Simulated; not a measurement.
**ZnPd: a trial structure relaxed**

Where does ZnPd go from the start given, caesium chloride type (Pm-3m, No. 221)?

Method: DFT PBE, scalar-relativistic, plane waves, PAW.

## Step 1: Starting point

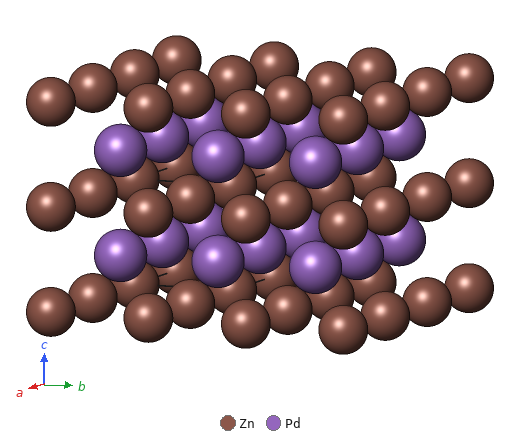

The starting structure, seen slightly off an axis (zinc brown, palladium purple). 3×3×2 cells are drawn. Atoms on the faces are drawn again on the opposite ones.

Coordinates:

```cif
data_structure
_symmetry_space_group_name_H-M 'P 1'
_symmetry_Int_Tables_number 1
_cell_length_a 3.0508
_cell_length_b 3.0508
_cell_length_c 3.0508
_cell_angle_alpha 90.000
_cell_angle_beta 90.000
_cell_angle_gamma 90.000
_cell_volume 28.39
loop_
_atom_site_label
_atom_site_type_symbol
_atom_site_fract_x
_atom_site_fract_y
_atom_site_fract_z
_atom_site_occupancy
Zn1 Zn 0.00000 0.00000 0.00000 1
Pd1 Pd 0.50000 0.50000 0.50000 1
```

## Step 2: A first look at the start

input.yaml

```yaml
crystal:
  lattice:
    - [3.0507925771, 0.0, 0.0]
    - [0.0, 3.0507925771, 0.0]
    - [0.0, 0.0, 3.0507925771]
  atoms:
    - { symbol: Zn, position: [0.0, 0.0, 0.0] }
    - { symbol: Pd, position: [0.5, 0.5, 0.5] }
basis:
  ecutwfc: 420
kpoints:
  mp_grid: { grid: [6, 6, 6] }
hamiltonian:
  xc: pbe
scf:
  occupations: { method: gaussian, width: 0.1 }
  lower_state_search: "off"
output:
  forces: true
  stress: true
  eigenvalues: true
```

Command:

```sh
> dft run input.yaml --threads 1 --pin off --max-ram 2560MiB --backend cpu --events-out ev --progress --plain --runs-dir out
```

Standard output:

```text
Warning: RAYON_NUM_THREADS=1 ignored (pool sized by the plan → 1); use --threads N
Engine: dft, aarch64-unknown-linux-gnu
Pseudopotentials: kind: paw
Pseudopotential: Zn, paw, valence charge 12, recommended cutoff 420 eV (normal), Zn.paw
Pseudopotential: Pd, paw, valence charge 18, recommended cutoff 420 eV (normal), Pd.paw
Functional definition: PBE
  parameter kappa = 0.804
  parameter beta = 0.06672455060314922
  exchange = pbe_x(kappa = kappa, mu = beta*pi^2/3)
  correlation = pbe_c(beta = beta)
Crystal: 2 atoms, lattice volume = 28.395 Å³
Basis set: ecut = 420 eV, 515 PW (Γ), exchange–correlation on 48×48×48 points (8 copies of the dense FFT grid, shifted against one another)
Bands: 19, of which v1, the nominal top of the filled ones, is band 15 counted from 1 (14 counted from 0)
Symmetry: 48 space group operations
Space group: Pm-3m (ITA 221), of the structure as read, at distance tolerance 3.1e-5 Å
k-points: 20 of 216
Non-local potential: Zn, projectors of the file, l = 0: 2, l = 1: 2, l = 2: 3, l = 3: 1
Non-local potential: Pd, projectors of the file, l = 0: 2, l = 1: 2, l = 2: 2, l = 3: 1
PAW form: soft (Blöchl's): semilocal exchange-correlation on the pseudo side does not see the compensation charge
PAW one-centre angular grid: Zn, 590 points (default); XC on 64 Gauss nodes
PAW one-centre angular grid: Pd, 590 points (default); XC on 64 Gauss nodes
Initial density: superposition of atomic densities (neutral atoms: chi_scale 0, normalization atom), corrected by the library's trained network
Initial wavefunctions: pseudopotential atomic-orbital guess
Functional: x = pbe(κ = 0.804, μ = 0.2195149727645171), c = pbe(β = 0.06672455060314922)
SCF iter   1: F=—  HF=-10292.964936 eV  |F-HF|=—  |Δ(HF+E_count)|=         —  Δρ=2.14e-3  dr2=1.30e-3  ethr=1.77e-3  ⟨swp⟩=5.1  Hψ=1804  notcnv=0
preconditioner: auto → none  [insulator: Δε(μ)=0.137 eV  Ē_g=11.723 eV  σ=0.100 eV  W_gap=0.67  n_scr=6 (ndim 8)  ℏωp=32.7 eV  f_vac=0.000  D(μ)=1.65/eV (n_scr^D=18)  ε∞_Penn≈8.8]
SCF iter   2: F=—  HF=-10292.964900 eV  |F-HF|=—  |Δ(HF+E_count)|=   3.57e-5  Δρ=7.36e-4  dr2=1.17e-4  ethr=4.32e-6  ⟨swp⟩=1.6  Hψ=615  notcnv=0
SCF iter   3: F=—  HF=-10292.964948 eV  |F-HF|=—  |Δ(HF+E_count)|=   4.73e-5  Δρ=1.64e-4  dr2=4.34e-6  ethr=3.90e-7  ⟨swp⟩=1.9  Hψ=497  notcnv=0
SCF iter   4: F=—  HF=-10292.964948 eV  |F-HF|=—  |Δ(HF+E_count)|=   4.58e-7  Δρ=2.60e-5  dr2=4.53e-8  ethr=1.45e-8  ⟨swp⟩=2.2  Hψ=539  notcnv=0
iter 5 did not close the SCF: its close was put off for the readings that it lacked (scf_convergence_deferred on its scf_iter line)
SCF iter   5: F=-10292.964948 eV  HF=-10292.964948 eV  |F-HF|=3.48e-8  |Δ(HF+E_count)|=   1.15e-7  Δρ=1.10e-5  dr2=1.85e-8  ethr=1.51e-10  ⟨swp⟩=2.0  Hψ=613  notcnv=0
SCF iter   6: F=-10292.964948 eV  HF=-10292.964948 eV  |F-HF|=1.73e-10  |Δ(HF+E_count)|=   1.04e-8  Δρ=1.61e-6  dr2=3.51e-10  ethr=6.18e-11  ⟨swp⟩=2.5  Hψ=1304  notcnv=0
SCF 1 converged in 6 iterations: F = -10292.964948 eV  dr2 = 3.51e-10
SCF converged after 6 iterations
Free energy (F): -10292.964948 eV
Harris-Foulkes:  -10292.964948 eV  (|F-HF|=1.73e-10)
Internal energy: -10292.956536 eV  (E = F + TS)
E sigma→0 (E₀):  -10292.960742 eV
Entropy (-TS):   -0.008412 eV (-4.206 meV/atom)
Fermi energy:    16.353928 eV
--- Per-component energies (eV) ---
  E_band       = -87.991791
  E_kinetic    = 646.536587
  E_local      = -3292.572980  (includes V_loc(G=0)·N_el)
  E_nonlocal   = 829.202012
  E_hartree    = 1359.015432
  E_xc         = -307.097951
  E_vxc        = -265.249606  (∫ρ·V_xc dr)
  E_paw        = -5576.737656  (= ΣΔE_a)
  E_vpaw       = -723.939351  (= ΣTr[D̂ρ^β])
  E_aug_tail   = -0.000102  (compensation charges beyond the density's cutoff)
  E_ewald      = -3951.301879
  E_smearing   = -0.008412  (= −TS)
  E_closure    = -0.000000  (closes the sum)
  Σ components = -10292.964948   (vs F -10292.964948, Δ=0.00e0)
--- Forces (eV/Å), atoms counted from 1 ---
  atom   1  Zn    -0.00000000     0.00000000     0.00000000
  atom   2  Pd     0.00000000     0.00000000     0.00000000
  max |Σ_I F_I| component: 8.20e-29 eV/Å
--- Stress (GPa, compression-positive) ---
        2.548733       0.000000       0.000000
        0.000000       2.548733       0.000000
        0.000000       0.000000       2.548733
  P = ⅓ Tr σ = 2.5487 GPa (25.487 kbar)
--- Band table (eV; the first three rows and the last of 20) ---
  k-point 0: bands = ["-68.1274", "-33.8382", "-33.8382", "-33.8382", "7.1477", "8.8965", "8.8965", "9.5893", "9.5893", "9.5893", "12.7232", "12.7232", "14.6203", "14.6203", "14.6203", "23.0235", "23.0235", "23.0235", "29.5872"]
  k-point 1: bands = ["-68.1263", "-33.8564", "-33.8368", "-33.8368", "7.6420", "8.9797", "9.0265", "9.5725", "9.5725", "9.6194", "12.6708", "12.8392", "14.2640", "14.2640", "14.5896", "20.5162", "23.9556", "23.9556", "29.3039"]
  k-point 2: bands = ["-68.1241", "-33.8928", "-33.8339", "-33.8339", "8.8457", "9.1575", "9.4724", "9.5417", "9.5417", "9.6809", "12.5549", "12.7909", "13.6581", "13.6581", "14.5269", "17.3825", "26.2873", "26.2873", "28.6185"]
  k-point 19: bands = ["-68.1144", "-33.8965", "-33.8965", "-33.8965", "9.2392", "9.2392", "9.2392", "9.9166", "9.9166", "11.6078", "11.6078", "11.6078", "15.2558", "15.2558", "19.1750", "22.0101", "22.0101", "22.0101", "23.3717"]
```

Run time: 0.99 s. Hardware: 1 thread of Arm Neoverse V1, shared host; peak memory 0.27 GiB.

Read-out: pressure 2.5 GPa, largest force 0.00 eV/Å, gap on this mesh none (metal). The gap decides the next run's mesh: 18×18×18 points.

[end of part 1 of 2]
